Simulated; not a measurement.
## Run report: La₂Ga₄CO, geometry relaxation (part 1 of 2)

The run: geometry relaxation of La₂Ga₄CO (slab, 8 atoms in the cell). Method and program: DFT, PBEsol, plane waves, PAW, no spin polarisation.

The input holds or restrains some coordinates. Forces given for the steps count only the free coordinates. Figures and captions count atoms from 1; the log counts them from 0 in places.

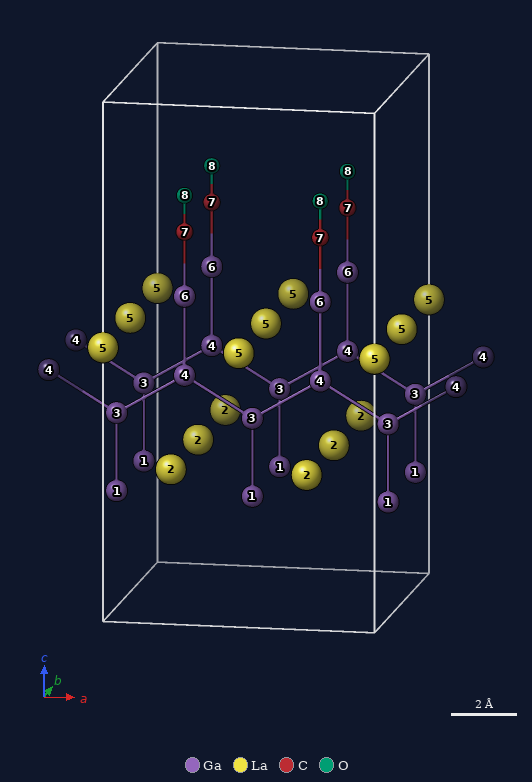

The input geometry (ball-and-stick view of the 2 × 2 repeat of the cell, with the vacuum cut short, seen slightly off an axis; neighbours outside the cell are drawn fainter; atoms are numbered from 1 in the order of the input). An atom can appear more than once, as a periodic image.

Input
```yaml
crystal:
  lattice:
    - [4.2731896806, 0.0, 0.0]
    - [0.0, 4.3800531886, 0.0]
    - [0.0, 0.0, 26.3178180309]
  atoms:
    - { symbol: Ga, position: [0.0, 0.5, 0.3229751034] }
    - { symbol: La, position: [0.5, 0.0, 0.3698469074] }
    - { symbol: Ga, position: [0.0, 0.5, 0.4167187113] }
    - { symbol: Ga, position: [0.5, 0.5, 0.464923735] }
    - { symbol: La, position: [0.0, 0.0, 0.5127623018] }
    - { symbol: Ga, position: [0.5, 0.5, 0.5598067015] }
    - { symbol: C, position: [0.5, 0.5, 0.6373207263] }
    - { symbol: O, position: [0.5, 0.5, 0.681017358] }
basis:
  ecutwfc: 420
  xc_grid: 4
kpoints:
  mp_grid: { grid: [7, 7, 1] }
hamiltonian:
  xc: pbesol
scf:
  occupations: { method: gaussian, width: 0.1 }
  lower_state_search: "off"
output:
  forces: true
  eigenvalues: true
relax:
  adjacent_minimum: "off"
  f_tol: 0.03
  max_steps: 70
  constraints: [{ sites: [0, 1, 2] }]
efield:
  axis: 3
  dipole_correction: true
  ramp_width: 0.04
```

Launched with:
```bash
dft run input.yaml --threads 4 --pin off --max-ram 10240MiB --backend cpu --events-out ev --progress --plain --runs-dir out
```

Output
```
Engine: dft, x86_64-unknown-linux-gnu
Pseudopotentials: kind: paw
Pseudopotential: Ga, paw, valence charge 13, recommended cutoff 420 eV (normal), Ga.paw
Pseudopotential: La, paw, valence charge 11, recommended cutoff 420 eV (normal), La.paw
Pseudopotential: C, paw, valence charge 4, recommended cutoff 420 eV (normal), C.paw
Pseudopotential: O, paw, valence charge 6, recommended cutoff 420 eV (normal), O.paw
Functional definition: PBEsol
  exchange = pbesol_x
  correlation = pbesol_c
Crystal: 8 atoms, lattice volume = 492.585 Å³
Basis set: ecut = 420 eV, 9631 PW (Γ), exchange–correlation on 120×120×720 points (64 copies of the dense FFT grid, shifted against one another)
Bands: 51, of which v1, the nominal top of the filled ones, is band 42 counted from 1 (41 counted from 0)
Symmetry: 4 space group operations
Space group: Pmm2 (ITA 25), of the structure as read, at distance tolerance 7.9e-5 Å
k-points: 16 of 49
Non-local potential: Ga, projectors of the file, l = 0: 2, l = 1: 2, l = 2: 3, l = 3: 1
Non-local potential: La, projectors of the file, l = 0: 3, l = 1: 2, l = 2: 2, l = 3: 3
Non-local potential: C, projectors of the file, l = 0: 2, l = 1: 2, l = 2: 1
Non-local potential: O, projectors of the file, l = 0: 2, l = 1: 2, l = 2: 1
PAW form: soft (Blöchl's): semilocal exchange-correlation on the pseudo side does not see the compensation charge
PAW frozen core: Ga, regenerated for the run's functional, and the local potential with it (the file was generated under x = pbe(κ = 0.804, μ = 0.2195149727645171), c = pbe(β = 0.06672455060314922))
PAW frozen core: La, regenerated for the run's functional, and the local potential with it (the file was generated under x = pbe(κ = 0.804, μ = 0.2195149727645171), c = pbe(β = 0.06672455060314922))
PAW frozen core: C, regenerated for the run's functional, and the local potential with it (the file was generated under x = pbe(κ = 0.804, μ = 0.2195149727645171), c = pbe(β = 0.06672455060314922))
PAW frozen core: O, regenerated for the run's functional, and the local potential with it (the file was generated under x = pbe(κ = 0.804, μ = 0.2195149727645171), c = pbe(β = 0.06672455060314922))
PAW one-centre angular grid: Ga, 590 points (default); XC on 64 Gauss nodes
PAW one-centre angular grid: La, 590 points (default); XC on 64 Gauss nodes
PAW one-centre angular grid: C, 110 points (default); XC on 64 Gauss nodes
PAW one-centre angular grid: O, 110 points (default); XC on 64 Gauss nodes
Initial density: superposition of atomic densities (neutral atoms: chi_scale 0, normalization atom), corrected by the library's trained network
Initial wavefunctions: pseudopotential atomic-orbital guess
Functional: x = pbesol(κ = 0.804, μ = 0.12345679012345678), c = pbesol(β = 0.046)
SCF iter   1: F=—  HF=-28102.162180 eV  |F-HF|=—  |Δ(HF+E_count)|=         —  Δρ=7.79e-3  dr2=4.98e0  ethr=1.77e-3  p=-0.231 e·Å  D=-8.49e-2 V/Å  ΔV_dip=2.23 eV  dr2_dipole=2.45e0  V_vac-E_F(+/−)=6.63/4.39 eV  ⟨swp⟩=7.4  Hψ=3450  notcnv=0
efield: sawtooth ramp at fractional position 0.9820 (placed from the atoms, in the widest stretch of the axis that holds none; the zero of the levels goes with the place), width 0.0400; the density the first Hamiltonian is built on has a dipole p = -0.231 e·Å; the dipole correction subtracts the counter field D = -8.49e-2 V/Å, which shifts the + side's vacuum level by +2.23 eV against the − side's; the planar-averaged density in the ramp window peaks in size at 5.2e-6 e/Å³
preconditioner: auto → LDOS  [metal: Δε(μ)=0.047 eV  Ē_g=12.967 eV  σ=0.100 eV  W_gap=0.26  n_scr=64 (ndim 8)  ℏωp=15.0 eV  f_vac=0.586  D(μ)=4.98/eV (n_scr^D=10)  β→1.0]
SCF iter   2: F=—  HF=-28101.910328 eV  |F-HF|=—  |Δ(HF+E_count)|=   2.52e-1  Δρ=4.42e-3  dr2=8.66e-1  ethr=1.77e-3  p=0.019 e·Å  D=6.94e-3 V/Å  ΔV_dip=-0.18 eV  dr2_dipole=4.23e-1  V_vac-E_F(+/−)=4.36/4.55 eV  ⟨swp⟩=6.9  Hψ=1517  notcnv=0  defer=55
SCF iter   3: F=—  HF=-28101.873700 eV  |F-HF|=—  |Δ(HF+E_count)|=   3.66e-2  Δρ=1.02e-3  dr2=5.68e-2  ethr=1.03e-3  p=-0.042 e·Å  D=-1.53e-2 V/Å  ΔV_dip=0.40 eV  dr2_dipole=2.40e-2  V_vac-E_F(+/−)=4.85/4.45 eV  ⟨swp⟩=4.8  Hψ=1181  notcnv=0  defer=47
SCF iter   4: F=—  HF=-28101.872379 eV  |F-HF|=—  |Δ(HF+E_count)|=   1.32e-3  Δρ=2.17e-4  dr2=4.34e-4  ethr=6.76e-5  p=-0.031 e·Å  D=-1.13e-2 V/Å  ΔV_dip=0.30 eV  dr2_dipole=6.93e-6  V_vac-E_F(+/−)=4.75/4.45 eV  ⟨swp⟩=2.6  Hψ=885  notcnv=0  defer=48
SCF iter   5: F=—  HF=-28101.872438 eV  |F-HF|=—  |Δ(HF+E_count)|=   5.86e-5  Δρ=8.15e-5  dr2=8.66e-5  ethr=5.17e-7  p=-0.030 e·Å  D=-1.12e-2 V/Å  ΔV_dip=0.29 eV  dr2_dipole=1.39e-5  V_vac-E_F(+/−)=4.74/4.44 eV  ⟨swp⟩=3.1  Hψ=1546  notcnv=0  defer=49
SCF iter   6: F=—  HF=-28101.872439 eV  |F-HF|=—  |Δ(HF+E_count)|=   1.90e-6  Δρ=4.55e-5  dr2=3.00e-5  ethr=2.68e-8  p=-0.030 e·Å  D=-1.11e-2 V/Å  ΔV_dip=0.29 eV  dr2_dipole=1.16e-5  V_vac-E_F(+/−)=4.74/4.44 eV  ⟨swp⟩=25.0  Hψ=5803  notcnv=0
SCF iter   7: F=-28101.872439 eV  HF=-28101.872443 eV  |F-HF|=4.05e-6  |Δ(HF+E_count)|=   3.34e-6  Δρ=1.54e-5  dr2=3.76e-6  ethr=2.68e-8  p=-0.030 e·Å  D=-1.12e-2 V/Å  ΔV_dip=0.29 eV  dr2_dipole=1.43e-6  V_vac-E_F(+/−)=4.74/4.44 eV  ⟨swp⟩=6.9  Hψ=3184  notcnv=0
SCF 1 converged in 7 iterations: F = -28101.872439 eV  dr2 = 3.76e-6
  greatest PAW one-centre occupation: 0.995 electrons in one spin orbital (limit 2), on the Ga atom at site 5 (counted from 0), in its partial waves of l = 2
relax step   1: F+E_penalty+E_count = -28101.87243875 eV  Δ(F+E_penalty+E_count) = +0.000e0 eV  max|allowed force component| = 1.145e0 eV/Å  Δτ_max = 0.0000 Å  (7 SCF iters, dr2 threshold 2.25e-5 eV, accepted)
Initial density: handed on by an earlier stage of this run
Initial wavefunctions: those handed on with the density
iter 1 solved again at ethr=2.10e-4 eV; its pass at ethr=3.10e-3 eV (dr2=1.76e-1 eV) is discarded
SCF iter   1: F=—  HF=-28101.979422 eV  |F-HF|=—  |Δ(HF+E_count)|=         —  Δρ=1.12e-2  dr2=1.82e-1  ethr=2.10e-4  p=-0.030 e·Å  D=-1.12e-2 V/Å  ΔV_dip=0.29 eV  dr2_dipole=2.60e-3  V_vac-E_F(+/−)=4.77/4.48 eV  ⟨swp⟩=2.0  Hψ=3274  notcnv=0  defer=19
efield: sawtooth ramp at fractional position 0.9820 (handed on by an earlier solve), width 0.0400; the density the first Hamiltonian is built on has a dipole p = -0.030 e·Å; the dipole correction subtracts the counter field D = -1.12e-2 V/Å, which shifts the + side's vacuum level by +0.29 eV against the − side's; the planar-averaged density in the ramp window peaks in size at 5.0e-6 e/Å³
preconditioner: auto → LDOS  [metal: Δε(μ)=0.025 eV  Ē_g=12.754 eV  σ=0.100 eV  W_gap=0.14  n_scr=64 (ndim 8)  ℏωp=14.8 eV  f_vac=0.590  D(μ)=5.19/eV (n_scr^D=10)  β→1.0]
SCF iter   2: F=—  HF=-28101.950686 eV  |F-HF|=—  |Δ(HF+E_count)|=   2.87e-2  Δρ=3.41e-3  dr2=7.26e-2  ethr=2.10e-4  p=-0.041 e·Å  D=-1.50e-2 V/Å  ΔV_dip=0.39 eV  dr2_dipole=6.54e-3  V_vac-E_F(+/−)=4.88/4.48 eV  ⟨swp⟩=2.1  Hψ=1463  notcnv=0  defer=19
SCF iter   3: F=—  HF=-28101.939225 eV  |F-HF|=—  |Δ(HF+E_count)|=   1.15e-2  Δρ=7.90e-4  dr2=2.23e-3  ethr=8.64e-5  p=-0.036 e·Å  D=-1.32e-2 V/Å  ΔV_dip=0.35 eV  dr2_dipole=1.17e-5  V_vac-E_F(+/−)=4.84/4.49 eV  ⟨swp⟩=2.0  Hψ=1480  notcnv=0  defer=21
SCF iter   4: F=—  HF=-28101.939021 eV  |F-HF|=—  |Δ(HF+E_count)|=   2.04e-4  Δρ=2.10e-4  dr2=3.09e-4  ethr=2.65e-6  p=-0.037 e·Å  D=-1.36e-2 V/Å  ΔV_dip=0.36 eV  dr2_dipole=2.24e-5  V_vac-E_F(+/−)=4.86/4.50 eV  ⟨swp⟩=2.0  Hψ=1418  notcnv=0  defer=21
SCF iter   5: F=—  HF=-28101.938919 eV  |F-HF|=—  |Δ(HF+E_count)|=   1.02e-4  Δρ=6.61e-5  dr2=2.04e-5  ethr=3.68e-7  p=-0.037 e·Å  D=-1.36e-2 V/Å  ΔV_dip=0.36 eV  dr2_dipole=6.42e-7  V_vac-E_F(+/−)=4.85/4.50 eV  ⟨swp⟩=2.1  Hψ=1283  notcnv=0  defer=21
SCF iter   6: F=-28101.938927 eV  HF=-28101.938926 eV  |F-HF|=6.91e-7  |Δ(HF+E_count)|=   6.70e-6  Δρ=2.29e-5  dr2=5.44e-6  ethr=2.43e-8  p=-0.037 e·Å  D=-1.35e-2 V/Å  ΔV_dip=0.36 eV  dr2_dipole=2.03e-7  V_vac-E_F(+/−)=4.85/4.50 eV  ⟨swp⟩=16.8  Hψ=4211  notcnv=0
SCF 2 converged in 6 iterations: F = -28101.938927 eV  dr2 = 5.44e-6
  greatest PAW one-centre occupation: 0.995 electrons in one spin orbital (limit 2), on the Ga atom at site 0 (counted from 0), in its partial waves of l = 2
relax step   2: F+E_penalty+E_count = -28101.93892672 eV  Δ(F+E_penalty+E_count) = -6.649e-2 eV  max|allowed force component| = 9.372e-1 eV/Å  Δτ_max = 0.1432 Å  (6 SCF iters, dr2 threshold 8.19e-5 eV, accepted)
iter 1 solved again at ethr=9.95e-4 eV; its pass at ethr=3.10e-3 eV (dr2=8.36e-1 eV) is discarded
SCF iter   1: F=—  HF=-28102.045922 eV  |F-HF|=—  |Δ(HF+E_count)|=         —  Δρ=1.46e-2  dr2=8.53e-1  ethr=9.95e-4  p=-0.037 e·Å  D=-1.35e-2 V/Å  ΔV_dip=0.36 eV  dr2_dipole=2.08e-1  V_vac-E_F(+/−)=4.92/4.56 eV  ⟨swp⟩=1.1  Hψ=3340  notcnv=0  defer=5
efield: sawtooth ramp at fractional position 0.9820 (handed on by an earlier solve), width 0.0400; the density the first Hamiltonian is built on has a dipole p = -0.037 e·Å; the dipole correction subtracts the counter field D = -1.35e-2 V/Å, which shifts the + side's vacuum level by +0.36 eV against the − side's; the planar-averaged density in the ramp window peaks in size at 6.8e-6 e/Å³
preconditioner: auto → LDOS  [metal: Δε(μ)=0.009 eV  Ē_g=12.799 eV  σ=0.100 eV  W_gap=0.05  n_scr=64 (ndim 8)  ℏωp=14.8 eV  f_vac=0.595  D(μ)=5.21/eV (n_scr^D=10)  β→1.0]
SCF iter   2: F=—  HF=-28101.969426 eV  |F-HF|=—  |Δ(HF+E_count)|=   7.65e-2  Δρ=4.32e-3  dr2=1.56e-1  ethr=9.95e-4  p=-0.071 e·Å  D=-2.62e-2 V/Å  ΔV_dip=0.69 eV  dr2_dipole=2.21e-2  V_vac-E_F(+/−)=5.23/4.53 eV  ⟨swp⟩=4.1  Hψ=1574  notcnv=0  defer=5
SCF iter   3: F=—  HF=-28101.947426 eV  |F-HF|=—  |Δ(HF+E_count)|=   2.20e-2  Δρ=9.81e-4  dr2=3.66e-3  ethr=1.86e-4  p=-0.061 e·Å  D=-2.23e-2 V/Å  ΔV_dip=0.59 eV  dr2_dipole=7.06e-5  V_vac-E_F(+/−)=5.14/4.55 eV  ⟨swp⟩=2.4  Hψ=1648  notcnv=0  defer=22
SCF iter   4: F=—  HF=-28101.946977 eV  |F-HF|=—  |Δ(HF+E_count)|=   4.49e-4  Δρ=2.54e-4  dr2=5.79e-4  ethr=4.36e-6  p=-0.062 e·Å  D=-2.28e-2 V/Å  ΔV_dip=0.60 eV  dr2_dipole=9.79e-8  V_vac-E_F(+/−)=5.16/4.56 eV  ⟨swp⟩=2.2  Hψ=1397  notcnv=0  defer=22
SCF iter   5: F=—  HF=-28101.946857 eV  |F-HF|=—  |Δ(HF+E_count)|=   1.20e-4  Δρ=1.23e-4  dr2=6.54e-5  ethr=6.90e-7  p=-0.061 e·Å  D=-2.26e-2 V/Å  ΔV_dip=0.59 eV  dr2_dipole=4.25e-6  V_vac-E_F(+/−)=5.16/4.56 eV  ⟨swp⟩=2.0  Hψ=1292  notcnv=0  defer=22
SCF iter   6: F=-28101.946841 eV  HF=-28101.946841 eV  |F-HF|=3.25e-7  |Δ(HF+E_count)|=   1.62e-5  Δρ=3.53e-5  dr2=1.49e-5  ethr=6.54e-8  p=-0.061 e·Å  D=-2.25e-2 V/Å  ΔV_dip=0.59 eV  dr2_dipole=1.07e-6  V_vac-E_F(+/−)=5.16/4.56 eV  ⟨swp⟩=17.6  Hψ=4867  notcnv=0
SCF 3 converged in 6 iterations: F = -28101.946841 eV  dr2 = 1.49e-5
relax step   3: F+E_penalty+E_count = -28101.94684058 eV  Δ(F+E_penalty+E_count) = -7.914e-3 eV  max|allowed force component| = 1.112e0 eV/Å  Δτ_max = 0.1986 Å  (6 SCF iters, dr2 threshold 5.49e-5 eV, accepted)
SCF iter   1: F=—  HF=-28101.998136 eV  |F-HF|=—  |Δ(HF+E_count)|=         —  Δρ=5.15e-3  dr2=1.81e-1  ethr=1.13e-3  p=-0.061 e·Å  D=-2.25e-2 V/Å  ΔV_dip=0.59 eV  dr2_dipole=5.45e-2  V_vac-E_F(+/−)=5.13/4.53 eV  ⟨swp⟩=3.4  Hψ=1839  notcnv=0  defer=46
efield: sawtooth ramp at fractional position 0.9820 (handed on by an earlier solve), width 0.0400; the density the first Hamiltonian is built on has a dipole p = -0.061 e·Å; the dipole correction subtracts the counter field D = -2.25e-2 V/Å, which shifts the + side's vacuum level by +0.59 eV against the − side's; the planar-averaged density in the ramp window peaks in size at 7.3e-6 e/Å³
preconditioner: auto → LDOS  [metal: Δε(μ)=0.045 eV  Ē_g=12.758 eV  σ=0.100 eV  W_gap=0.25  n_scr=64 (ndim 8)  ℏωp=14.8 eV  f_vac=0.594  D(μ)=4.89/eV (n_scr^D=10)  β→1.0]
SCF iter   2: F=—  HF=-28101.982669 eV  |F-HF|=—  |Δ(HF+E_count)|=   1.55e-2  Δρ=1.52e-3  dr2=3.74e-2  ethr=2.16e-4  p=-0.048 e·Å  D=-1.77e-2 V/Å  ΔV_dip=0.46 eV  dr2_dipole=9.01e-3  V_vac-E_F(+/−)=5.03/4.56 eV  ⟨swp⟩=3.0  Hψ=1685  notcnv=0  defer=45
SCF iter   3: F=—  HF=-28101.979448 eV  |F-HF|=—  |Δ(HF+E_count)|=   3.22e-3  Δρ=3.08e-4  dr2=6.19e-4  ethr=4.45e-5  p=-0.052 e·Å  D=-1.91e-2 V/Å  ΔV_dip=0.50 eV  dr2_dipole=7.32e-6  V_vac-E_F(+/−)=5.05/4.55 eV  ⟨swp⟩=2.1  Hψ=1444  notcnv=0  defer=46
SCF iter   4: F=-28101.979318 eV  HF=-28101.979375 eV  |F-HF|=5.67e-5  |Δ(HF+E_count)|=   7.38e-5  Δρ=7.79e-5  dr2=7.05e-5  ethr=1.19e-7  p=-0.051 e·Å  D=-1.88e-2 V/Å  ΔV_dip=0.49 eV  dr2_dipole=2.68e-6  V_vac-E_F(+/−)=5.04/4.54 eV  ⟨swp⟩=16.7  Hψ=5307  notcnv=0
SCF 4 converged in 4 iterations: F = -28101.979318 eV  dr2 = 7.05e-5
relax step   4: F+E_penalty+E_count = -28101.97931803 eV  Δ(F+E_penalty+E_count) = -3.248e-2 eV  max|allowed force component| = 3.453e-2 eV/Å  Δτ_max = 0.0662 Å  (4 SCF iters, dr2 threshold 1.00e-4 eV, accepted)
iter 1 solved again at ethr=8.41e-8 eV; its pass at ethr=3.10e-3 eV (dr2=7.07e-5 eV) is discarded
```

Timing: the run behind this (8 atoms in its input) needed 46 s of wall time on 4 threads of Intel Xeon Platinum 8488C (Sapphire Rapids), with a peak memory of 1.5 GiB. The host was shared, and the program was a development build.
